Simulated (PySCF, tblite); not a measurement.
**C₄H₉N: a rotation path, then NMR shifts and spin-spin couplings on frames**

How do NMR shifts and spin-spin couplings of C₄H₉N (`[H]/N=C(/C)CC`) change as the atoms move?

Computed with tblite 0.8.0 and PySCF 2.14.0, with density-fitted response routines of our own, on a single molecule in the gas phase. Atoms are numbered from 0 throughout.

## 1. The molecule as given

14 atoms, charge 0, multiplicity 1; geometry from: GFN2-xTB.

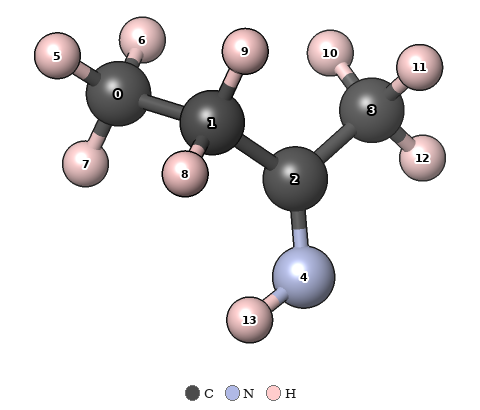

The starting geometry (carbon dark grey, nitrogen light blue, hydrogen pink), atoms numbered.

## 2. A band between two rotamers with GFN2-xTB

Job settings and geometry (Å):

```
{"job": {"kind": "neb", "xc": "GFN2-xTB", "basis": "xTB", "atoms": [0, 1, 2, 3], "turn": 120}, "charge": 0, "multiplicity": 1}
C      1.487199    -0.751942    -0.308898
C      0.747049     0.317823     0.497131
C     -0.606412     0.595458    -0.118003
C     -1.717918    -0.310224     0.307397
N     -0.856670     1.499664    -0.955582
H      2.475684    -0.925751     0.110844
H      0.939241    -1.691451    -0.297160
H      1.601189    -0.435310    -1.343898
H      1.340692     1.236359     0.502017
H      0.625169    -0.020996     1.527587
H     -1.434952    -1.350450     0.160347
H     -1.923557    -0.163546     1.366729
H     -2.612975    -0.089928    -0.265669
H     -0.064416     2.089822    -1.205008
```

Method: GFN2-xTB climbing-image nudged elastic band, gas phase.

The run is started by

```sh
OMP_NUM_THREADS=1 python probes_run.py task.json out
```

This one command runs all jobs of the session in turn.

Output:

```text
image   E - E0 / eV
  0      -0.0000
  1       0.0045
  2       0.0142
  3       0.0243
  4       0.0301
  5       0.0274
  6       0.0166
  7       0.0053
  8      -0.0001
```

The final band, with the dihedral C0–C1–C2–C3:

| image | dihedral (°) | energy (eV) | energy (kcal/mol) |
| --- | --- | --- | --- |
| 0 | 86 | 0.000 | 0.0 |
| 1 | 99 | 0.005 | 0.1 |
| 2 | 111 | 0.014 | 0.3 |
| 3 | 124 | 0.024 | 0.6 |
| 4 | 136 | 0.030 | 0.7 |
| 5 | 148 | 0.027 | 0.6 |
| 6 | 161 | 0.017 | 0.4 |
| 7 | 173 | 0.005 | 0.1 |
| 8 | 185 | 0.000 | 0.0 |

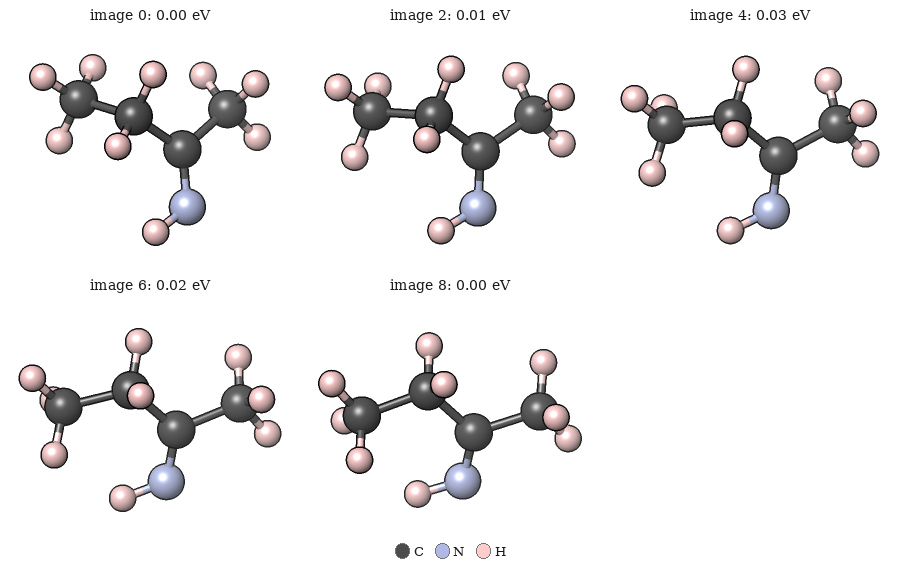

Images along the band.

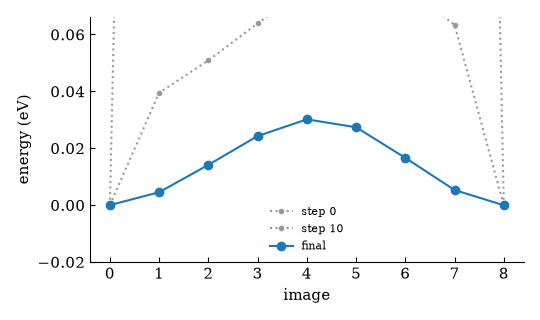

Energy along the band, early and final.

## 3. Shielding tensors: image 0, PBE0/pcSseg-1

Job settings and geometry (Å):

```
{"job": {"kind": "nmr", "xc": "PBE0", "basis": "pcSseg-1", "pop": false}, "charge": 0, "multiplicity": 1}
C      1.487200    -0.751900    -0.308900
C      0.747000     0.317800     0.497100
C     -0.606400     0.595500    -0.118000
C     -1.717900    -0.310200     0.307400
N     -0.856700     1.499700    -0.955600
H      2.475700    -0.925800     0.110800
H      0.939200    -1.691500    -0.297200
H      1.601200    -0.435300    -1.343900
H      1.340700     1.236400     0.502000
H      0.625200    -0.021000     1.527600
H     -1.435000    -1.350400     0.160300
H     -1.923600    -0.163500     1.366700
H     -2.613000    -0.089900    -0.265700
H     -0.064400     2.089800    -1.205000
```

Level: GIAO PBE0/pcSseg-1 NMR shielding, non-relativistic, gas phase.

Output:

```text
coarse grid: 10992 points
cycle   1  E = -212.2134071463  dE =  4.147e-01  |g| = 4.729e-01  |ddm| = 3.126e+00
cycle   2  E = -212.1749290121  dE =  3.848e-02  |g| = 6.486e-01  |ddm| = 1.163e+00
cycle   3  E = -212.2659963111  dE = -9.107e-02  |g| = 1.233e-01  |ddm| = 7.020e-01
cycle   4  E = -212.2693992408  dE = -3.403e-03  |g| = 3.034e-02  |ddm| = 1.107e-01
cycle   5  E = -212.2696107325  dE = -2.115e-04  |g| = 3.664e-03  |ddm| = 3.268e-02
cycle   6  E = -212.2696134133  dE = -2.681e-06  |g| = 1.229e-03  |ddm| = 4.559e-03
final grid: 104176 points
cycle   7  E = -212.2974118330  dE = -3.289e-05  |g| = 7.767e-03  |ddm| = 2.409e-02
cycle   8  E = -212.2974089768  dE =  2.856e-06  |g| = 8.509e-03  |ddm| = 1.373e-02
cycle   9  E = -212.2974271773  dE = -1.820e-05  |g| = 3.684e-04  |ddm| = 7.096e-03
cycle  10  E = -212.2974271897  dE = -1.242e-08  |g| = 2.816e-04  |ddm| = 5.352e-04
cycle  11  E = -212.2974272063  dE = -1.663e-08  |g| = 6.725e-05  |ddm| = 2.694e-04
cycle  12  E = -212.2974272073  dE = -9.289e-10  |g| = 1.606e-05  |ddm| = 6.174e-05
converged SCF energy = -212.2974272073

GIAO shielding tensors (ppm)
atom      isotropic    diamagn.    paramagn.     s11        s22        s33       span
  0 C      170.852     247.745     -76.893    158.235    168.688    185.633     27.397
  1 C      146.946     250.466    -103.521    125.819    140.492    174.525     48.706
  2 C        2.520     253.954    -251.434   -112.877    -10.810    131.246    244.124
  3 C      159.508     249.277     -89.769    136.397    153.745    188.382     51.985
  4 N      -76.590     322.382    -398.972   -359.265    -68.558    198.052    557.317
  5 H       30.491      29.205       1.287     26.566     27.514     37.394     10.828
  6 H       30.440      30.709      -0.269     26.102     29.822     35.395      9.293
  7 H       30.734      30.654       0.080     26.850     29.120     36.232      9.382
  8 H       29.914      32.237      -2.323     26.630     28.616     34.495      7.865
  9 H       29.506      32.033      -2.527     26.657     28.901     32.960      6.303
 10 H       29.474      30.586      -1.112     25.748     30.060     32.614      6.866
 11 H       29.780      29.412       0.368     26.493     28.544     34.303      7.810
 12 H       29.679      29.285       0.394     26.249     27.701     35.087      8.838
 13 H       21.669      34.313     -12.644     13.418     24.741     26.849     13.431
```

Run time: 6.7 s. Hardware: 1 thread of AMD EPYC 9R45, shared host; peak memory 0.61 GiB.

The references, computed at this level on geometries of the same kind, shield at (ppm): 1H TMS 31.72, 13C TMS 186.9, 15N NH3 267.7. Their shielding less the atom's gives the shift. The references are single molecules in the gas phase, so shifts against H2O, NH3, PH3, H3PO4 or CFCl3 are not on the usual liquid scales and can be off by tens of ppm. Each atom is listed at this fixed geometry, with no averaging over motion; a spectrum would average atoms that exchange fast.

| atoms | environment | σ (ppm) | δ (ppm) |
| --- | --- | --- | --- |
| C2 | carbon bonded to 2 C, N | 2.5 | 184.4 |
| C1 | carbon bonded to 2 C, 2 H | 146.9 | 40.0 |
| C3 | carbon bonded to C, 3 H | 159.5 | 27.4 |
| C0 | carbon bonded to C, 3 H | 170.9 | 16.1 |
| H13 | hydrogen on a nitrogen bonded to C | 21.67 | 10.05 |
| H10 | hydrogen on a carbon bonded to C | 29.47 | 2.24 |
| H9 | hydrogen on a carbon bonded to 2 C | 29.51 | 2.21 |
| H12 | hydrogen on a carbon bonded to C | 29.68 | 2.04 |
| H11 | hydrogen on a carbon bonded to C | 29.78 | 1.94 |
| H8 | hydrogen on a carbon bonded to 2 C | 29.91 | 1.80 |
| H6 | hydrogen on a carbon bonded to C | 30.44 | 1.28 |
| H5 | hydrogen on a carbon bonded to C | 30.49 | 1.23 |
| H7 | hydrogen on a carbon bonded to C | 30.73 | 0.98 |
| N4 | nitrogen bonded to C, H | -76.6 | 344.3 |

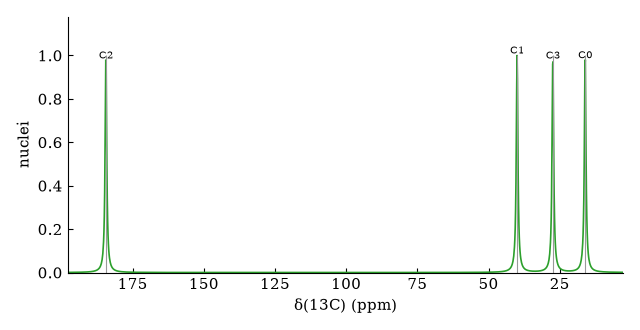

13C lines at the computed shifts, without couplings. Lines are broadened to a width of 0.67 ppm (Lorentzian).

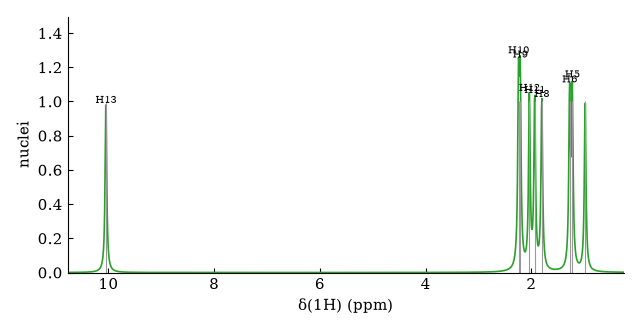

1H lines at the computed shifts, without couplings. Lines are broadened to a width of 0.04 ppm (Lorentzian).

Orbitals, density, ELF and potential are computed afterwards from the orbital file.

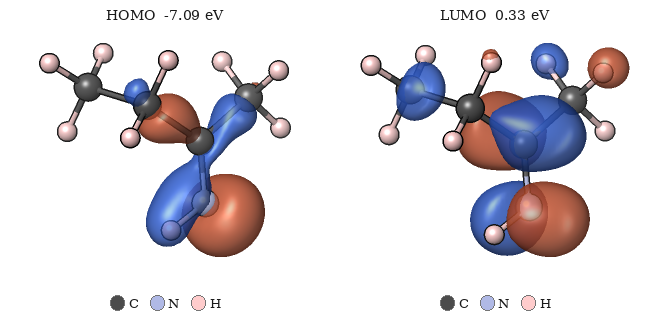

Frontier orbitals at PBE0/pcSseg-1; each surface holds 70 % of the orbital's density, blue and red mark the sign.

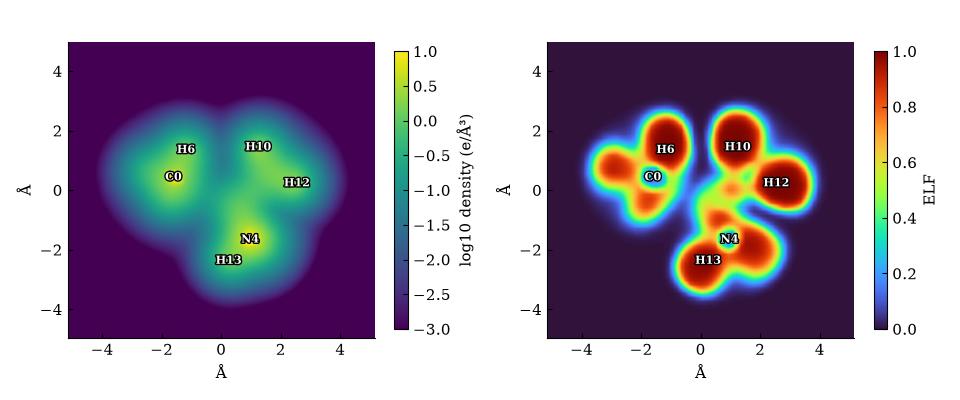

Density (left) and ELF (right) in a plane through or near 6 of the atoms.

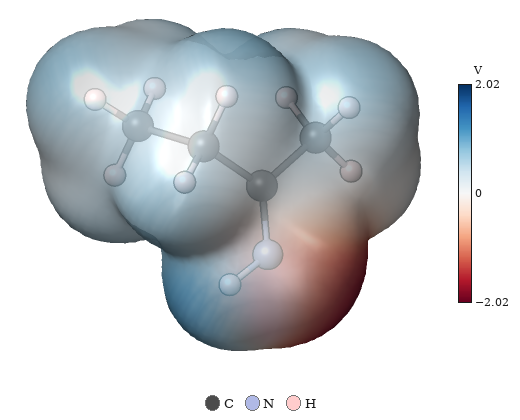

The potential that a unit positive charge feels on the 0.002 e/bohr³ surface, from -2.02 V near N4 to 1.12 V near H13.

## 4. Indirect couplings: image 0, B3LYP/pcJ-1

The job, as its differences from that of step 3:

```diff
@@ -1,2 +1,2 @@
-{"job": {"kind": "nmr", "xc": "PBE0", "basis": "pcSseg-1", "pop": false}, "charge": 0, "multiplicity": 1}
+{"job": {"kind": "j", "xc": "B3LYP", "basis": "pcJ-1"}, "charge": 0, "multiplicity": 1}
 C      1.487200    -0.751900    -0.308900
```

Method: B3LYP/pcJ-1 indirect spin-spin coupling, non-relativistic, gas phase.

Output:

```text
coarse grid: 10992 points
cycle   1  E = -212.4928589617  dE =  3.547e-01  |g| = 5.424e-01  |ddm| = 2.812e+00
cycle   2  E = -212.4276006549  dE =  6.526e-02  |g| = 7.788e-01  |ddm| = 1.413e+00
cycle   3  E = -212.5591445051  dE = -1.315e-01  |g| = 1.532e-01  |ddm| = 8.876e-01
cycle   4  E = -212.5639901257  dE = -4.846e-03  |g| = 4.936e-02  |ddm| = 1.402e-01
cycle   5  E = -212.5645461331  dE = -5.560e-04  |g| = 4.826e-03  |ddm| = 4.687e-02
cycle   6  E = -212.5645505412  dE = -4.408e-06  |g| = 1.621e-03  |ddm| = 5.907e-03
final grid: 104176 points
cycle   7  E = -212.6041135893  dE = -9.150e-05  |g| = 6.525e-03  |ddm| = 1.992e-02
cycle   8  E = -212.6041092828  dE =  4.307e-06  |g| = 7.692e-03  |ddm| = 1.102e-02
cycle   9  E = -212.6041237973  dE = -1.451e-05  |g| = 2.509e-04  |ddm| = 6.064e-03
cycle  10  E = -212.6041238021  dE = -4.820e-09  |g| = 1.884e-04  |ddm| = 3.559e-04
cycle  11  E = -212.6041238103  dE = -8.154e-09  |g| = 3.767e-05  |ddm| = 1.873e-04
cycle  12  E = -212.6041238105  dE = -1.807e-10  |g| = 2.279e-05  |ddm| = 4.953e-05
converged SCF energy = -212.6041238105

Indirect spin-spin couplings (Hz)
  i      j    bonds     total        FC       PSO       DSO        SD
  0 C    1 C    1     31.743    31.669    -0.104     0.178         -
  0 C    2 C    2     -2.194    -2.001    -0.233     0.040         -
  0 C    3 C    3      0.153     0.128     0.040    -0.016         -
  0 C    4 N    3     -1.076    -1.010    -0.035     0.020    -0.051
  0 C    5 H    1    133.828   132.068     1.173     0.587         -
  0 C    6 H    1    132.398   130.615     1.150     0.633         -
  0 C    7 H    1    135.288   133.568     1.092     0.627         -
  0 C    8 H    2     -4.404    -4.432     0.222    -0.194         -
  0 C    9 H    2     -4.871    -4.921     0.250    -0.200         -
  0 C   10 H    4     -0.386    -0.379    -0.163     0.156         -
  0 C   11 H    4     -0.894    -0.889     0.211    -0.216         -
  0 C   12 H    4     -0.212    -0.204     0.266    -0.274         -
  0 C   13 H    4     -1.486    -1.466     0.034    -0.053         -
  1 C    2 C    1     36.058    37.286    -1.490     0.262         -
  1 C    3 C    2     11.449    11.652    -0.202    -0.002         -
  1 C    4 N    2      3.865     3.292     0.588     0.027    -0.042
  1 C    5 H    2     -3.287    -3.323     0.221    -0.185         -
  1 C    6 H    2     -3.489    -3.543     0.220    -0.165         -
  1 C    7 H    2     -3.394    -3.426     0.194    -0.163         -
  1 C    8 H    1    134.056   132.306     0.879     0.872         -
  1 C    9 H    1    134.009   132.228     0.912     0.868         -
  1 C   10 H    3      0.880     0.910    -0.069     0.039         -
  1 C   11 H    3      0.830     0.838     0.008    -0.016         -
  1 C   12 H    3      6.681     6.705     0.420    -0.444         -
  1 C   13 H    3     10.194    10.373    -0.232     0.053         -
  2 C    3 C    1     49.438    50.859    -1.654     0.232         -
  2 C    4 N    1     -6.920   -13.340     8.377    -0.065    -1.891
  2 C    5 H    3      9.902     9.885     0.380    -0.364         -
  2 C    6 H    3      2.133     2.126    -0.125     0.132         -
  2 C    7 H    3      2.491     2.444    -0.099     0.145         -
  2 C    8 H    2     -4.397    -4.119    -0.263    -0.016         -
  2 C    9 H    2     -4.235    -4.053    -0.193     0.011         -
  2 C   10 H    2     -6.276    -6.154    -0.096    -0.026         -
  2 C   11 H    2     -6.832    -6.769    -0.035    -0.027         -
  2 C   12 H    2     -5.810    -5.426    -0.290    -0.094         -
  2 C   13 H    2     -6.566    -3.278    -2.647    -0.641         -
  3 C    4 N    2    -14.375   -14.686     0.318     0.020    -0.027
  3 C    5 H    4     -0.403    -0.401     0.295    -0.296         -
  3 C    8 H    3      3.743     3.770     0.409    -0.437         -
  3 C    9 H    3      1.744     1.703    -0.052     0.093         -
  3 C   10 H    1    128.299   126.315     1.293     0.691         -
  3 C   11 H    1    129.255   127.288     1.294     0.673         -
  3 C   12 H    1    139.885   138.315     0.904     0.666         -
  3 C   13 H    3     18.157    18.302     0.538    -0.683         -
  4 N    5 H    4     -0.390    -0.389    -0.167     0.150     0.015
  4 N    8 H    3     -0.861    -1.131     0.170     0.039     0.060
  4 N    9 H    3     -0.772    -0.921    -0.087     0.220     0.016
  4 N   10 H    3     -3.711    -3.950     0.027     0.188     0.024
  4 N   11 H    3     -2.603    -2.805     0.029     0.170     0.004
  4 N   12 H    3     -3.071    -3.368     0.301    -0.032     0.028
  4 N   13 H    1    -51.606   -50.010    -1.293    -0.249    -0.053
  5 H    6 H    2    -13.761   -13.844     2.798    -2.715         -
  5 H    7 H    2    -13.413   -13.483     2.810    -2.740         -
  5 H    8 H    3      4.418     4.530     0.329    -0.441         -
  5 H    9 H    3      4.267     4.375     0.439    -0.548         -
  6 H    7 H    2    -13.315   -13.401     2.668    -2.581         -
  6 H    8 H    3     16.142    16.234     2.754    -2.846         -
  6 H    9 H    3      4.484     4.573     0.347    -0.436         -
  6 H   11 H    5      0.191     0.246     0.354    -0.409         -
  7 H    8 H    3      4.330     4.419     0.422    -0.510         -
  7 H    9 H    3     16.105    16.199     2.765    -2.859         -
  8 H    9 H    2    -11.442   -11.590     2.372    -2.224         -
  8 H   11 H    4     -0.671    -0.592     1.087    -1.166         -
  8 H   12 H    4      2.147     2.244     1.723    -1.819         -
  8 H   13 H    4     -1.291    -1.224    -1.845     1.778         -
  9 H   10 H    4     -0.608    -0.553    -0.355     0.301         -
  9 H   12 H    4      0.982     1.040     1.584    -1.641         -
  9 H   13 H    4     -1.058    -0.905     1.574    -1.726         -
 10 H   11 H    2    -18.521   -18.684     2.699    -2.537         -
 10 H   12 H    2    -12.711   -12.802     2.789    -2.698         -
 10 H   13 H    4     -1.060    -0.835     1.966    -2.191         -
 11 H   12 H    2    -13.747   -13.838     2.798    -2.707         -
 11 H   13 H    4     -2.204    -1.986     1.937    -2.155         -
```

Wall time 12 s (1 thread of AMD EPYC 9R45, shared host); peak memory 0.89 GiB.

A choice of the couplings up to four bonds, sorted by the number of bonds; isotopes 13C, 1H, 15N:

| pair | bonds | J (Hz) | Fermi contact (Hz) | dihedral (°) |
| --- | --- | --- | --- | --- |
| C3–H12 | 1 | 139.9 | 138.3 | – |
| C0–H7 | 1 | 135.3 | 133.6 | – |
| C1–H8 | 1 | 134.1 | 132.3 | – |
| C1–H9 | 1 | 134.0 | 132.2 | – |
| C0–H5 | 1 | 133.8 | 132.1 | – |
| C0–H6 | 1 | 132.4 | 130.6 | – |
| C3–H11 | 1 | 129.3 | 127.3 | – |
| C3–H10 | 1 | 128.3 | 126.3 | – |
| N4–H13 | 1 | -51.6 | -50.0 | – |
| H10–H11 | 2 | -18.5 | -18.7 | – |
| C3–N4 | 2 | -14.4 | -14.7 | – |
| H5–H6 | 2 | -13.8 | -13.8 | – |
| H11–H12 | 2 | -13.7 | -13.8 | – |
| H5–H7 | 2 | -13.4 | -13.5 | – |
| H6–H7 | 2 | -13.3 | -13.4 | – |
| H10–H12 | 2 | -12.7 | -12.8 | – |
| C1–C3 | 2 | 11.4 | 11.7 | – |
| H8–H9 | 2 | -11.4 | -11.6 | – |
| C3–H13 | 3 | 18.2 | 18.3 | 180 |
| H6–H8 | 3 | 16.1 | 16.2 | 178 |
| H7–H9 | 3 | 16.1 | 16.2 | 179 |
| C1–H13 | 3 | 10.2 | 10.4 | -1 |
| C2–H5 | 3 | 9.9 | 9.9 | 178 |
| C1–H12 | 3 | 6.7 | 6.7 | -174 |
| H6–H9 | 3 | 4.5 | 4.6 | 59 |
| H5–H8 | 3 | 4.4 | 4.5 | 58 |
| H7–H8 | 3 | 4.3 | 4.4 | -62 |
| H11–H13 | 4 | -2.2 | -2.0 | – |
| H8–H12 | 4 | 2.1 | 2.2 | – |
| C0–H13 | 4 | -1.5 | -1.5 | – |
| H8–H13 | 4 | -1.3 | -1.2 | – |
| H10–H13 | 4 | -1.1 | -0.8 | – |
| H9–H13 | 4 | -1.1 | -0.9 | – |

The spin-dipole term was solved for some atoms only; pairs without it lack that part.

Quadrupole couplings from the field gradients of the same density:

| atom | isotope | eQq/h (MHz) | η |
| --- | --- | --- | --- |
| N4 | 14N | -4.727 | 0.26 |

## 5. Shielding tensors: image 2, PBE0/pcSseg-1

Job settings and geometry (Å):

```
{"job": {"kind": "nmr", "xc": "PBE0", "basis": "pcSseg-1", "pop": false}, "charge": 0, "multiplicity": 1}
C      1.604800    -0.615200    -0.393200
C      0.697300     0.185900     0.542300
C     -0.625500     0.492100    -0.132200
C     -1.824100    -0.207900     0.424100
N     -0.781100     1.266100    -1.110700
H      2.570200    -0.798100     0.073500
H      1.149700    -1.574000    -0.633200
H      1.769900    -0.075300    -1.323800
H      1.188400     1.128200     0.802200
H      0.529300    -0.376500     1.461900
H     -1.653100    -1.282900     0.439300
H     -1.994500     0.121800     1.448200
H     -2.700600     0.017100    -0.176000
H      0.068700     1.718300    -1.444600
```

Method: GIAO PBE0/pcSseg-1 NMR shielding, non-relativistic, gas phase.

Output:

```text
coarse grid: 10992 points
cycle   1  E = -212.2117902811  dE =  4.116e-01  |g| = 4.756e-01  |ddm| = 3.125e+00
cycle   2  E = -212.1707703116  dE =  4.102e-02  |g| = 6.591e-01  |ddm| = 1.177e+00
cycle   3  E = -212.2648381920  dE = -9.407e-02  |g| = 1.258e-01  |ddm| = 7.147e-01
cycle   4  E = -212.2684174566  dE = -3.579e-03  |g| = 2.946e-02  |ddm| = 1.133e-01
cycle   5  E = -212.2686168931  dE = -1.994e-04  |g| = 3.723e-03  |ddm| = 3.185e-02
cycle   6  E = -212.2686196558  dE = -2.763e-06  |g| = 1.224e-03  |ddm| = 4.621e-03
final grid: 104176 points
cycle   7  E = -212.2966836721  dE = -3.408e-05  |g| = 8.167e-03  |ddm| = 2.587e-02
cycle   8  E = -212.2966806463  dE =  3.026e-06  |g| = 8.957e-03  |ddm| = 1.509e-02
cycle   9  E = -212.2967006538  dE = -2.001e-05  |g| = 2.649e-04  |ddm| = 7.690e-03
cycle  10  E = -212.2967006620  dE = -8.132e-09  |g| = 1.981e-04  |ddm| = 3.424e-04
cycle  11  E = -212.2967006701  dE = -8.131e-09  |g| = 6.313e-05  |ddm| = 1.897e-04
cycle  12  E = -212.2967006709  dE = -7.963e-10  |g| = 2.181e-05  |ddm| = 6.425e-05
converged SCF energy = -212.2967006709

GIAO shielding tensors (ppm)
atom      isotropic    diamagn.    paramagn.     s11        s22        s33       span
  0 C      171.233     247.230     -75.997    156.453    172.122    185.125     28.672
  1 C      152.110     250.746     -98.635    137.624    143.985    174.722     37.098
  2 C        1.832     254.317    -252.486   -111.824    -13.586    130.905    242.729
  3 C      155.864     249.000     -93.137    131.849    148.072    187.670     55.821
  4 N      -71.298     323.764    -395.062   -354.837    -81.647    222.591    577.428
  5 H       30.592      29.178       1.414     26.525     27.626     37.625     11.100
  6 H       30.613      30.537       0.076     26.360     29.428     36.051      9.691
  7 H       30.665      31.011      -0.346     26.517     29.428     36.049      9.532
  8 H       29.848      31.751      -1.903     26.701     28.106     34.738      8.037
  9 H       29.672      32.544      -2.871     25.979     29.683     33.355      7.375
 10 H       29.570      30.316      -0.746     26.389     29.406     32.917      6.528
 11 H       29.599      29.280       0.319     26.520     28.475     33.803      7.284
 12 H       29.660      29.132       0.528     26.200     27.680     35.102      8.902
 13 H       21.618      34.809     -13.191     12.970     24.474     27.410     14.440
```

Run time: 4.4 s. Hardware: 1 thread of AMD EPYC 9R45, shared host; peak memory 0.63 GiB.

This run: δ C2 185.1, C1 34.8, C3 31.1, C0 15.7, H13 10.10, H10 2.15 ppm.

(Part 1 of 3 ends here.)
